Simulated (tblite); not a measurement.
## CH₅F₃O₃Si₃: geometry relaxation (part 1 of 2)

- system: CH₅F₃O₃Si₃, SMILES FC(F)(F)[SiH]1O[SiH2]O[SiH2]O1
- method: GFN2-xTB geometry optimisation, gas phase (tblite 0.8.0)

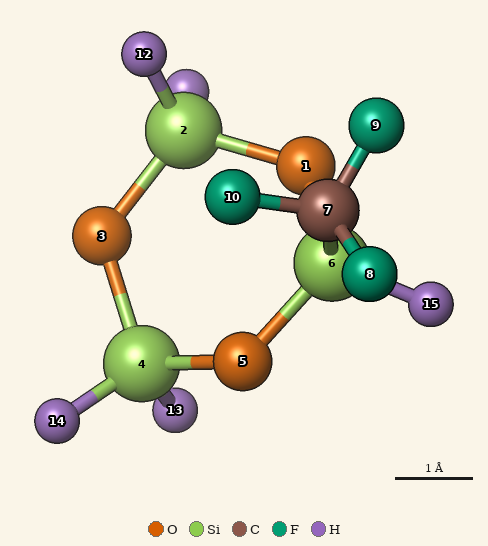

Fig. 1: The structure as given in the input (ball-and-stick view, seen at an oblique angle; atoms are numbered from 1 in the order of the input).

### Input
```
{"job": {"kind": "relax", "xc": "GFN2-xTB", "basis": "xTB"}, "charge": 0, "multiplicity": 1}
O     -0.653730     0.005108     1.444277
Si     0.888475     0.613867     0.883713
O      1.572584    -0.476870    -0.296615
Si     0.899004    -2.077245    -0.704667
O     -0.861356    -2.000032    -0.602606
Si    -1.770163    -0.957806     0.474205
C     -2.871303     0.147466    -0.482386
F     -3.881691    -0.529687    -0.949647
F     -3.308324     1.087906     0.271245
F     -2.194062     0.640059    -1.482067
H      1.808584     0.738904     1.971456
H      0.705354     1.886366     0.273268
H      1.390198    -3.055330     0.203792
H      1.312845    -2.444276    -2.027168
H     -2.552494    -1.784640     1.333930
```

The first line tells a small driver script what to run in tblite; the rest is the geometry in Å.

Launched with:
```bash
OMP_NUM_THREADS=1 python <driver script> task.json out
```

### Log
```
step      E/eV     max force
  0    -994.53236    5.634
  1    -995.55188    2.904
  2    -996.04501    1.293
  3    -996.15555    0.751
  4    -996.26420    0.572
  5    -996.28994    0.491
  6    -996.33885    0.461
  7    -996.38147    0.583
  8    -996.43580    0.709
  9    -996.46534    0.460
 10    -996.47920    0.232
 11    -996.48478    0.221
 12    -996.49133    0.243
 13    -996.49575    0.190
 14    -996.49872    0.127
 15    -996.50201    0.175
 16    -996.50700    0.297
 17    -996.51343    0.365
 18    -996.51987    0.293
 19    -996.52485    0.167
 20    -996.52952    0.177
 21    -996.53470    0.232
 22    -996.53857    0.198
 23    -996.54111    0.114
 24    -996.54342    0.165
 25    -996.54653    0.194
 26    -996.55064    0.183
 27    -996.55469    0.164
 28    -996.55756    0.155
 29    -996.56000    0.131
 30    -996.56323    0.169
 31    -996.56742    0.177
 32    -996.57193    0.156
 33    -996.57523    0.114
 34    -996.57703    0.120
 35    -996.57831    0.103
 36    -996.57985    0.125
 37    -996.58205    0.143
 38    -996.58503    0.180
 39    -996.58796    0.165
 40    -996.59069    0.134
 41    -996.59239    0.092
 42    -996.59353    0.090
 43    -996.59466    0.112
 44    -996.59592    0.098
 45    -996.59692    0.095
 46    -996.59759    0.060
 47    -996.59804    0.060
 48    -996.59838    0.049
 49    -996.59866    0.043
 50    -996.59896    0.055
 51    -996.59933    0.056
 52    -996.59978    0.063
 53    -996.60029    0.064
 54    -996.60084    0.060
 55    -996.60141    0.082
 56    -996.60198    0.073
 57    -996.60245    0.059
 58    -996.60293    0.063
 59    -996.60360    0.075
 60    -996.60448    0.103
 61    -996.60524    0.087
 62    -996.60565    0.050
 63    -996.60587    0.043
 64    -996.60614    0.059
 65    -996.60656    0.073
 66    -996.60705    0.061
 67    -996.60742    0.049
 68    -996.60761    0.036
 69    -996.60772    0.025
 70    -996.60782    0.024
 71    -996.60792    0.022
 72    -996.60802    0.027
 73    -996.60811    0.029
 74    -996.60823    0.032
 75    -996.60840    0.031
 76    -996.60856    0.026
 77    -996.60867    0.023
 78    -996.60874    0.025
 79    -996.60883    0.024
 80    -996.60895    0.027
 81    -996.60911    0.025
 82    -996.60926    0.024
 83    -996.60935    0.019
 84    -996.60940    0.017
 85    -996.60944    0.014
 86    -996.60947    0.012
 87    -996.60951    0.017
 88    -996.60954    0.016
 89    -996.60956    0.011
 90    -996.60958    0.012
 91    -996.60960    0.013
 92    -996.60963    0.020
 93    -996.60967    0.020
 94    -996.60973    0.021
 95    -996.60981    0.020
 96    -996.60991    0.023
 97    -996.61003    0.034
 98    -996.61018    0.033
 99    -996.61031    0.031
100    -996.61040    0.024
101    -996.61045    0.014
102    -996.61049    0.014
103    -996.61053    0.015
104    -996.61057    0.015
105    -996.61060    0.014
106    -996.61062    0.012
107    -996.61064    0.009
108    -996.61065    0.010
109    -996.61066    0.008
110    -996.61067    0.008
111    -996.61068    0.007
```

### Trajectory as extended XYZ (Å, eV, eV/Å), 29 frames, from step=0 to step=111
```
15
Properties=species:S:1:pos:R:3:forces:R:3 step=0 energy=-994.53236
O    -0.6537    0.0051    1.4443    0.0140  -0.9120  -2.5440
Si    0.8885    0.6139    0.8837   -0.7660  -2.3050  -1.0610
O     1.5726   -0.4769   -0.2966   -2.3680  -1.1890   1.1540
Si    0.8990   -2.0772   -0.7047   -1.1620   2.7240   0.4970
O    -0.8614   -2.0000   -0.6026    0.9420   1.8630   1.6600
Si   -1.7702   -0.9578    0.4742    5.1740  -1.8220   1.2880
C    -2.8713    0.1475   -0.4824    1.4800  -1.5440   0.2110
F    -3.8817   -0.5297   -0.9496   -1.9630  -0.5960  -1.0480
F    -3.3083    1.0879    0.2712   -1.3930   2.5240   1.1300
F    -2.1941    0.6401   -1.4821    0.4530   1.4480  -1.9740
H     1.8086    0.7389    1.9715    0.1310  -0.3660   0.5300
H     0.7054    1.8864    0.2733   -0.2860   0.4740  -0.5370
H     1.3902   -3.0553    0.2038    0.0470  -0.3310   0.7620
H     1.3128   -2.4443   -2.0272   -0.1760   0.3190  -0.4950
H    -2.5525   -1.7846    1.3339   -0.1270  -0.2890   0.4260
15
Properties=species:S:1:pos:R:3:forces:R:3 step=4 energy=-996.26420
O    -0.5999   -0.0287    1.3067   -0.4130  -0.1620   0.0340
Si    0.8649    0.5541    0.8459    0.2460   0.2110  -0.0630
O     1.4247   -0.5469   -0.2221    0.1910   0.0040   0.0320
Si    0.8724   -2.0056   -0.6867    0.3720  -0.1770   0.1550
O    -0.7542   -1.9095   -0.5226   -0.4180   0.0000   0.1880
Si   -1.6173   -1.0323    0.5337    0.1850   0.4100  -0.3550
C    -2.8257    0.1163   -0.4781    0.0430   0.0900  -0.0870
F    -3.9099   -0.5199   -0.9730    0.1650  -0.0400   0.0250
F    -3.3342    1.1305    0.2612    0.1530  -0.1210  -0.0530
F    -2.2169    0.6955   -1.5333   -0.0850   0.0630  -0.0150
H     1.7778    0.6857    1.9742   -0.1820  -0.3990   0.0700
H     0.6840    1.8628    0.2438   -0.1260  -0.0990  -0.2950
H     1.3643   -3.0283    0.2293   -0.0990   0.0640   0.2320
H     1.2721   -2.3862   -2.0229   -0.2350   0.4010  -0.2080
H    -2.5184   -1.7937    1.3546    0.2040  -0.2450   0.3400
15
Properties=species:S:1:pos:R:3:forces:R:3 step=8 energy=-996.43580
O    -0.6100   -0.0181    1.2877    0.1270   0.4180   0.1220
Si    0.8697    0.5700    0.8289   -0.3210  -0.2890   0.0590
O     1.4405   -0.5657   -0.1895    0.3210   0.0270  -0.0880
Si    0.9007   -2.0261   -0.6546   -0.4580   0.2160  -0.1200
O    -0.7467   -1.9147   -0.4890    0.1910  -0.2340  -0.2490
Si   -1.6166   -0.9958    0.5022    0.0340  -0.5320   0.4680
C    -2.8017    0.1272   -0.5049   -0.0280  -0.0110  -0.0810
F    -3.8732   -0.5313   -0.9753   -0.1800  -0.1440  -0.1330
F    -3.3027    1.1176    0.2505   -0.1090   0.2160   0.2120
F    -2.2442    0.7361   -1.5641    0.1350   0.0580  -0.2070
H     1.7168    0.5520    2.0033   -0.0590  -0.0430   0.1080
H     0.6420    1.8266    0.1447    0.0530  -0.0280  -0.1290
H     1.3323   -3.0112    0.3137    0.0630  -0.1200   0.0740
H     1.1853   -2.2432   -2.0664   -0.0980   0.1630   0.1750
H    -2.4083   -1.8296    1.4236    0.3300   0.3020  -0.2110
15
Properties=species:S:1:pos:R:3:forces:R:3 step=12 energy=-996.49133
O    -0.6240    0.0166    1.2897   -0.0610  -0.0060  -0.0680
Si    0.8592    0.5541    0.8242    0.0750   0.0110   0.0050
O     1.4747   -0.5705   -0.1850   -0.0340  -0.0060   0.0380
Si    0.8866   -2.0152   -0.6454    0.0610   0.0080   0.0540
O    -0.7485   -1.9341   -0.4947   -0.0940   0.0520   0.0340
Si   -1.5973   -1.0102    0.5154    0.0070   0.1820  -0.1620
C    -2.7962    0.1282   -0.5158   -0.0130  -0.0440   0.0300
F    -3.8698   -0.5398   -0.9875    0.0390   0.0510   0.0040
F    -3.2983    1.1203    0.2550    0.0120  -0.1020  -0.0690
F    -2.2458    0.7463   -1.5823    0.0140  -0.1020   0.1040
H     1.6811    0.5032    2.0203   -0.0760   0.0370   0.0310
H     0.6393    1.7974    0.1006    0.1090  -0.1140  -0.0120
H     1.3234   -3.0069    0.3343   -0.0050   0.0350  -0.1360
H     1.1434   -2.1745   -2.0599   -0.0110   0.0390  -0.0030
H    -2.3440   -1.8211    1.4419   -0.0230  -0.0430   0.1500
15
Properties=species:S:1:pos:R:3:forces:R:3 step=16 energy=-996.50700
O    -0.6362    0.0402    1.2719    0.0470   0.0470  -0.0300
Si    0.8641    0.5453    0.8290   -0.0460   0.0280   0.0430
O     1.4848   -0.5752   -0.1726    0.0100  -0.0360   0.0420
Si    0.8795   -2.0047   -0.6402   -0.0850  -0.0220  -0.1050
O    -0.7593   -1.9308   -0.4947    0.0830   0.0330  -0.0180
Si   -1.5997   -0.9963    0.5069   -0.0820  -0.1890   0.2140
C    -2.7979    0.1156   -0.5152   -0.0550   0.0010  -0.0370
F    -3.8688   -0.5388   -0.9971   -0.1000  -0.0900  -0.0530
F    -3.2993    1.1056    0.2486   -0.0650   0.0780   0.0670
F    -2.2346    0.7283   -1.5732    0.0900   0.0100  -0.0640
H     1.6467    0.4930    2.0426    0.0190   0.0320   0.1320
H     0.6703    1.7610    0.0729    0.0910   0.1110  -0.0770
H     1.3218   -3.0042    0.3126    0.0320  -0.0990   0.0090
H     1.1221   -2.1325   -2.0562    0.0180   0.0070  -0.1030
H    -2.3094   -1.8126    1.4753    0.0410   0.0890  -0.0210
15
Properties=species:S:1:pos:R:3:forces:R:3 step=20 energy=-996.52952
O    -0.6509    0.0786    1.2324   -0.0310   0.0460   0.0850
Si    0.8734    0.5455    0.8478    0.0560   0.0650  -0.0570
O     1.4912   -0.5936   -0.1378    0.0150  -0.0690   0.0990
Si    0.8618   -1.9951   -0.6590    0.1270  -0.0570  -0.0140
O    -0.7703   -1.9081   -0.4942   -0.0250  -0.0820   0.0080
Si   -1.6162   -0.9996    0.5279    0.1440   0.0740  -0.0600
C    -2.8196    0.0922   -0.5157    0.0190  -0.0190   0.0500
F    -3.8898   -0.5499   -1.0233    0.0650   0.0610  -0.0230
F    -3.3209    1.0917    0.2426   -0.0470  -0.0090  -0.1310
F    -2.1967    0.6865   -1.5560   -0.1520  -0.0050   0.0380
H     1.6007    0.5095    2.1071   -0.0610   0.0050  -0.0690
H     0.7589    1.7351    0.0268    0.0610   0.0790   0.0560
H     1.3298   -3.0266    0.2565   -0.0530  -0.0290  -0.0600
H     1.1074   -2.0861   -2.0803   -0.0270   0.0250  -0.0470
H    -2.2751   -1.7862    1.5361   -0.0900  -0.0870   0.1240
15
Properties=species:S:1:pos:R:3:forces:R:3 step=24 energy=-996.54342
O    -0.6561    0.1094    1.2232    0.0230  -0.0040  -0.0370
Si    0.8813    0.5554    0.8477   -0.0530  -0.0290  -0.0130
O     1.4975   -0.6192   -0.0970    0.0420  -0.0260   0.0330
Si    0.8668   -1.9985   -0.6740   -0.0670   0.0210   0.0230
O    -0.7696   -1.9106   -0.4886    0.0250   0.0010   0.0900
Si   -1.6070   -0.9996    0.5424   -0.0720   0.0090   0.0260
C    -2.8280    0.0778   -0.5101   -0.0030   0.0280  -0.0370
F    -3.8915   -0.5529   -1.0411    0.0120  -0.1220   0.0430
F    -3.3442    1.0872    0.2202   -0.0320   0.0060   0.0490
F    -2.2012    0.6688   -1.5478    0.0390   0.0290  -0.0550
H     1.5652    0.5172    2.1286    0.0090   0.0240  -0.0430
H     0.8177    1.7406    0.0124    0.0260   0.0280   0.0660
H     1.3242   -3.0501    0.2185   -0.0070  -0.0820  -0.0470
H     1.0922   -2.0527   -2.1037   -0.0230   0.0360   0.0230
H    -2.2632   -1.7792    1.5800    0.0800   0.0790  -0.1210
15
Properties=species:S:1:pos:R:3:forces:R:3 step=28 energy=-996.55756
O    -0.6649    0.1542    1.1937   -0.0140   0.0780  -0.0420
Si    0.8844    0.5556    0.8434    0.1000   0.0030   0.0430
O     1.5203   -0.6623   -0.0297   -0.0480  -0.0100  -0.0520
Si    0.8572   -1.9943   -0.6802    0.0170  -0.0740   0.0290
O    -0.7712   -1.9138   -0.4493    0.0080  -0.0060  -0.0390
Si   -1.6111   -0.9782    0.5528    0.0360  -0.0020  -0.0070
C    -2.8399    0.0651   -0.5132   -0.0070   0.0110  -0.0350
F    -3.8824   -0.5947   -1.0492    0.0080  -0.0760   0.0080
F    -3.3841    1.0729    0.1984   -0.0140  -0.0010  -0.0070
F    -2.1987    0.6489   -1.5481   -0.0470   0.0490  -0.0430
H     1.5135    0.5350    2.1446    0.1140   0.0150   0.1040
H     0.9103    1.7441    0.0131   -0.0460  -0.0030  -0.0110
H     1.3123   -3.1062    0.1407   -0.0010  -0.0210  -0.0600
H     1.0573   -1.9848   -2.1187   -0.0360   0.0530   0.0880
H    -2.2193   -1.7478    1.6127   -0.0700  -0.0170   0.0250
15
Properties=species:S:1:pos:R:3:forces:R:3 step=32 energy=-996.57193
O    -0.6664    0.2138    1.1515    0.0820  -0.0180  -0.0300
Si    0.9135    0.5553    0.8543    0.0020   0.0140   0.0800
O     1.5246   -0.7015    0.0164    0.0110   0.0710   0.0580
Si    0.8499   -2.0088   -0.6729   -0.0140   0.0820   0.0050
O    -0.7693   -1.9208   -0.4176   -0.1110  -0.0010   0.0170
Si   -1.6040   -0.9543    0.5604    0.0230   0.1030  -0.0080
C    -2.8476    0.0587   -0.5270    0.0330  -0.0660   0.0510
F    -3.8636   -0.6594   -1.0470    0.0670   0.1000  -0.0100
F    -3.4255    1.0577    0.1741   -0.0180  -0.0960  -0.0880
F    -2.2234    0.6538   -1.5678   -0.1460  -0.0510   0.0200
H     1.5137    0.5551    2.1773    0.0460  -0.0360  -0.0400
H     0.9681    1.7489    0.0238   -0.0080  -0.1070   0.0140
H     1.3024   -3.1740    0.0584    0.0490  -0.0590   0.0530
H     1.0159   -1.9096   -2.1048    0.0240   0.0150  -0.1030
H    -2.2043   -1.7212    1.6317   -0.0380   0.0490  -0.0180
15
Properties=species:S:1:pos:R:3:forces:R:3 step=36 energy=-996.57985
O    -0.6583    0.2451    1.1262   -0.0150  -0.0030   0.0780
Si    0.9311    0.5546    0.8718    0.0360  -0.0300  -0.0160
O     1.5286   -0.7160    0.0474    0.0110  -0.0630   0.0190
Si    0.8414   -2.0048   -0.6696    0.0120  -0.0080  -0.0390
O    -0.7796   -1.9221   -0.4013    0.0610   0.0040   0.0090
Si   -1.5985   -0.9324    0.5661   -0.0070  -0.0090  -0.0260
C    -2.8503    0.0466   -0.5300   -0.0590   0.0240  -0.0470
F    -3.8516   -0.6846   -1.0515   -0.0460  -0.0860  -0.0100
F    -3.4524    1.0379    0.1561   -0.0420   0.0150   0.0460
F    -2.2491    0.6460   -1.5781    0.0220   0.0070  -0.0430
H     1.5200    0.5574    2.1962    0.0510  -0.0450   0.0190
H     1.0016    1.7288    0.0245    0.0250   0.0140  -0.0250
H     1.3027   -3.2044    0.0178   -0.0240   0.1220  -0.0140
H     0.9968   -1.8647   -2.1061    0.0110   0.0020   0.0290
H    -2.1984   -1.6934    1.6412   -0.0380   0.0560   0.0200
15
Properties=species:S:1:pos:R:3:forces:R:3 step=40 energy=-996.59069
O    -0.6400    0.2844    1.1152   -0.0370  -0.0260   0.0290
Si    0.9666    0.5433    0.8978   -0.0050  -0.0660  -0.0350
O     1.5423   -0.7599    0.1110    0.0280  -0.0020  -0.0420
Si    0.8310   -1.9917   -0.6783    0.0390   0.0140   0.0040
O    -0.7802   -1.9201   -0.3656    0.0090   0.0720  -0.0290
Si   -1.5914   -0.8922    0.5687   -0.0280   0.0310  -0.0740
C    -2.8739    0.0323   -0.5491    0.0020  -0.0390  -0.0040
F    -3.8441   -0.7512   -1.0612    0.0240   0.0040   0.0750
F    -3.5153    1.0028    0.1370    0.0190  -0.0440  -0.1250
F    -2.2974    0.6335   -1.6117   -0.0490   0.0550   0.0680
H     1.5566    0.5372    2.2239   -0.0110  -0.0230  -0.0240
H     1.0634    1.6947    0.0212    0.0510   0.0360   0.0070
H     1.2980   -3.2088   -0.0437    0.0190  -0.0260   0.0250
H     0.9752   -1.7935   -2.1093   -0.0030   0.0200   0.0300
H    -2.2068   -1.6169    1.6548   -0.0580  -0.0090   0.0950
15
Properties=species:S:1:pos:R:3:forces:R:3 step=44 energy=-996.59592
O    -0.6343    0.3027    1.1101    0.0330  -0.0120  -0.0180
Si    0.9802    0.5307    0.9027   -0.0060   0.0390   0.0020
O     1.5567   -0.7844    0.1385    0.0060   0.0300  -0.0450
Si    0.8313   -1.9880   -0.6789   -0.0060  -0.0160   0.0160
O    -0.7771   -1.9069   -0.3514    0.0000   0.0280  -0.0480
Si   -1.5932   -0.8709    0.5687    0.0010  -0.0390   0.0770
C    -2.8835    0.0205   -0.5588   -0.0090   0.0400   0.0050
F    -3.8350   -0.7927   -1.0541    0.0060  -0.0580  -0.0240
F    -3.5508    0.9819    0.1077   -0.0560   0.0490   0.0630
F    -2.3295    0.6373   -1.6220    0.0200  -0.0260  -0.0520
H     1.5670    0.5259    2.2301   -0.0280  -0.0270  -0.0120
H     1.1106    1.6846    0.0282    0.0220  -0.0300   0.0280
H     1.2964   -3.2233   -0.0790    0.0060  -0.0170   0.0190
H     0.9606   -1.7486   -2.1041    0.0110   0.0080   0.0020
H    -2.2153   -1.5751    1.6728    0.0000   0.0320  -0.0130
15
Properties=species:S:1:pos:R:3:forces:R:3 step=48 energy=-996.59838
O    -0.6291    0.2974    1.1144    0.0020   0.0080   0.0010
Si    0.9831    0.5278    0.9044    0.0200  -0.0110  -0.0040
O     1.5627   -0.7792    0.1286   -0.0140   0.0040  -0.0180
Si    0.8326   -1.9863   -0.6786   -0.0060   0.0020  -0.0110
O    -0.7788   -1.8921   -0.3630   -0.0040  -0.0030   0.0090
Si   -1.5960   -0.8702    0.5734    0.0100   0.0300  -0.0380
C    -2.8892    0.0212   -0.5589   -0.0010  -0.0050   0.0180
F    -3.8328   -0.8055   -1.0530    0.0280   0.0120   0.0120
F    -3.5655    0.9807    0.1056   -0.0080  -0.0170  -0.0200
F    -2.3369    0.6333   -1.6267   -0.0180  -0.0210   0.0190
H     1.5702    0.5126    2.2298   -0.0150  -0.0200   0.0230
H     1.1241    1.6768    0.0309    0.0090   0.0370   0.0000
H     1.3006   -3.2196   -0.0733   -0.0230   0.0040   0.0110
H     0.9661   -1.7444   -2.1034    0.0070  -0.0140   0.0040
H    -2.2274   -1.5587    1.6804    0.0130  -0.0050  -0.0060
```

The GFN2-xTB geometry optimisation behind this (15 atoms in its input) took 5.7 s (wall time) on one thread of Arm Neoverse N1. The host was shared with other jobs.
